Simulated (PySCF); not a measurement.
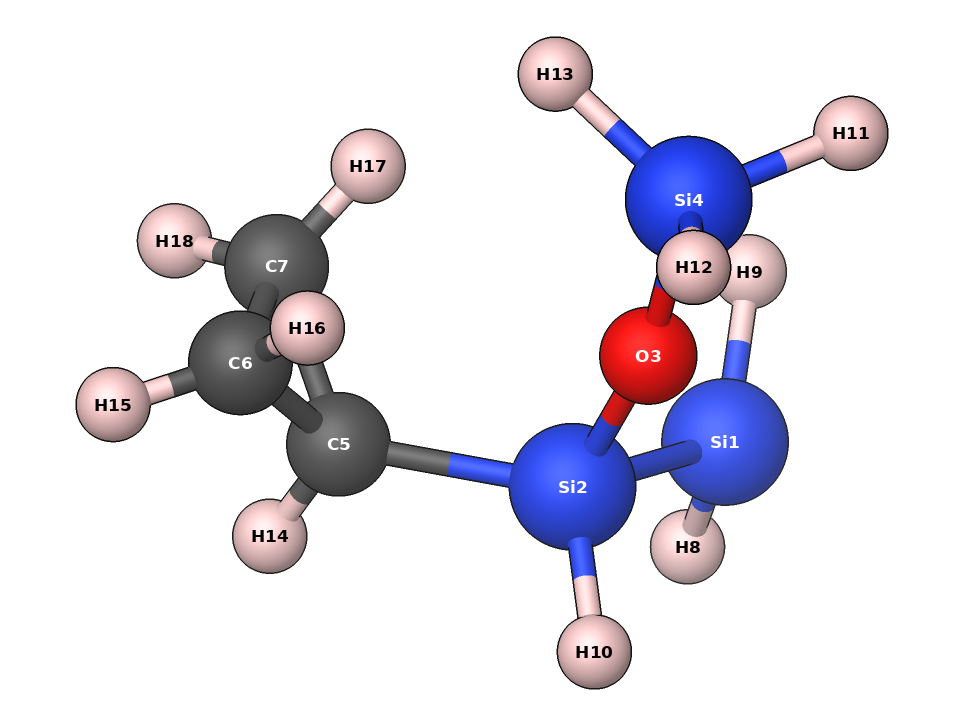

State: neutral, doublet. The geometry was computed by an optimisation with GFN2-xTB. No frequency run is at hand to confirm it as a minimum. Computed with UKS B3LYP, pcH-1 on C H O Si, non-relativistic (PySCF 2.14.0). Fermi-contact and spin-dipolar terms alone, no spin-orbit part.

Question. Which nucleus has the largest dipolar (anisotropic) hyperfine coupling?

Answer. 29Si at Si1: principal values −178.6, 88.5, 90.1 MHz.

List the isotropic and dipolar parts for the nuclei with the largest dipolar parts, one of each equivalent set.

| atom | isotope | a_iso (MHz) | dipolar part (MHz) |
| --- | --- | --- | --- |
| Si1 | 29Si | −305.6 | −178.6, 88.5, 90.1 |
| H8 | 1H | −13.3 | −10.8, 2.2, 8.6 |
| H9 | 1H | −6.1 | −10.7, 2.4, 8.3 |
| Si2 | 29Si | −6.8 | −6.9, 1.7, 5.1 |
| C5 | 13C | 38.5 | −3.1, −3.0, 6.1 |
| H10 | 1H | −4.3 | −2.3, −1.3, 3.5 |
| H14 | 1H | −2.2 | −2.3, −0.7, 3.0 |
| C6 | 13C | 6.9 | −1.4, −1.2, 2.6 |

The geometry is semi-empirical. Around Si such bond lengths and angles can be off by a tenth of an ångström or more and by several degrees, and values that hang on the shape move with them.

Cost: the PySCF run behind this (18 atoms in its input) needed 2.6 min of wall time on one thread of Arm Neoverse V2, with a peak memory of 1.1 GiB. The host was shared with other jobs.
